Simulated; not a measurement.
**Single-point calculation of Co3Br2 (part 1 of 3)**

System: Co3Br2 (5 atoms in the cell).
Method: DFT, PBE, plane waves, PAW.

The structure was built on a prototype by a generator; it need not be a known phase. The run did not end well. Figures and captions count atoms from 1; the log counts them from 0 in places.

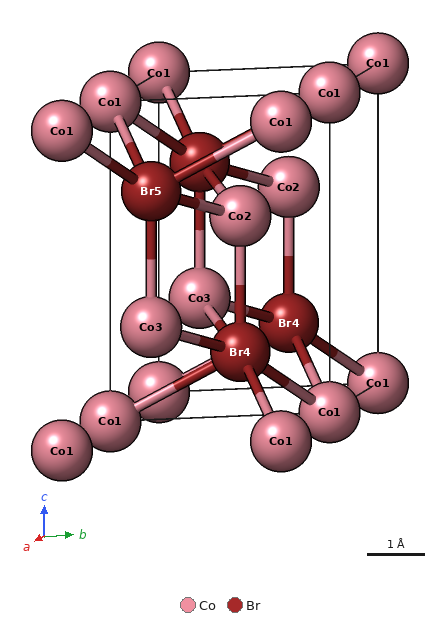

Figure 1. The structure as given in the input (ball-and-stick view of the cell of the calculation, repeated 2 × 1 × 1, seen slightly off an axis; atoms are numbered from 1 in the order of the input). Near neighbours in the crystal (not all of them lie inside the picture): Co has 6 Br at 2.67 Å; Co has 4 Br at 2.41 to 2.43 Å; Br has 7 Co at 2.41 to 2.67 Å.

### Input file
```yaml
crystal:
  lattice:
    - [4.0448722349, 0.0, 0.0]
    - [-2.0224361175, 3.5029621105, 0.0]
    - [0.0, 0.0, 5.6652558335]
  atoms:
    - { symbol: Co, position: [0.0, 0.0, 0.0], spin: -2.02 }
    - { symbol: Co, position: [0.3333333333, 0.6666666667, 0.653568886], spin: -1.77 }
    - { symbol: Co, position: [0.6666666667, 0.3333333333, 0.346431114], spin: 1.77 }
    - { symbol: Br, position: [0.3333333333, 0.6666666667, 0.2288508875] }
    - { symbol: Br, position: [0.6666666667, 0.3333333333, 0.7711491125] }
basis:
  ecutwfc: 420
kpoints:
  mp_grid: { grid: [12, 12, 6] }
hamiltonian:
  xc: pbe
scf:
  occupations: { method: tetrahedron }
output:
  forces: true
  eigenvalues: true
  stress: true
magnetization:
  spin_polarized: true
```

Hardware: 1 thread of Arm Neoverse V1, 112 GiB of memory available, shared host.

Command:
```bash
dft run input.yaml --threads 1 --pin off --max-ram 2560MiB --backend cpu --events-out ev --progress --plain --runs-dir out
```

### The program's output
```
Warning: output.forces, output.stress, relax.cell or npt_langevin: where a Kohn–Sham band that disperses or a degenerate level is filled in part under the method tetrahedron, the forces or the stress that this run publishes need not agree with its energy (scf.occupations.method in the input reference, under Limitations); prefer a smearing scheme for the forces or the stress
Engine: dft, aarch64-unknown-linux-gnu
Pseudopotentials: kind: paw
Pseudopotential: Co, paw, valence charge 17, recommended cutoff 420 eV (normal), Co.paw
Pseudopotential: Br, paw, valence charge 7, recommended cutoff 420 eV (normal), Br.paw
Functional definition: PBE
  parameter kappa = 0.804
  parameter beta = 0.06672455060314922
  exchange = pbe_x(kappa = kappa, mu = beta*pi^2/3)
  correlation = pbe_c(beta = beta)
Crystal: 5 atoms, lattice volume = 80.271 Å³
Basis set: ecut = 420 eV, 1567 PW (Γ), exchange–correlation on 60×60×80 points (8 copies of the dense FFT grid, shifted against one another)
Bands: 43, of which v1, the nominal top of the filled ones, is band 33 counted from 1 (32 counted from 0)
Symmetry: 6 space group operations
Space group: P3m1 (ITA 156), of the structure as read, at distance tolerance 4.3e-5 Å
Magnetic group: BNS 156.49 (UNI 1279), of the structure as read, at distance tolerance 4.3e-5 Å
k-points: 100 of 864 (time reversal used)
Non-local potential: Co, projectors of the file, l = 0: 3, l = 1: 2, l = 2: 3, l = 3: 1
Non-local potential: Br, projectors of the file, l = 0: 2, l = 1: 2, l = 2: 2
PAW form: soft (Blöchl's): semilocal exchange-correlation on the pseudo side does not see the compensation charge
PAW one-centre angular grid: Co, 590 points (default); XC on 64 Gauss nodes
PAW one-centre angular grid: Br, 110 points (default); XC on 64 Gauss nodes
Initial density: superposition of atomic densities (chi_scale 0.1, normalization cell, long waves kept (reshape's long-wave potential 0.03 eV rms))
Starting moments: Σ|m| = 5.56 μB on 3 of 5 sites
Initial wavefunctions: pseudopotential atomic-orbital guess
Functional: x = pbe(κ = 0.804, μ = 0.2195149727645171), c = pbe(β = 0.06672455060314922)
```

The run behind this (5 atoms in its input) was stopped at its time limit after 6.7 min of wall time on one thread of Arm Neoverse V1. The machine was shared, so the time is rough. The program was a development build.
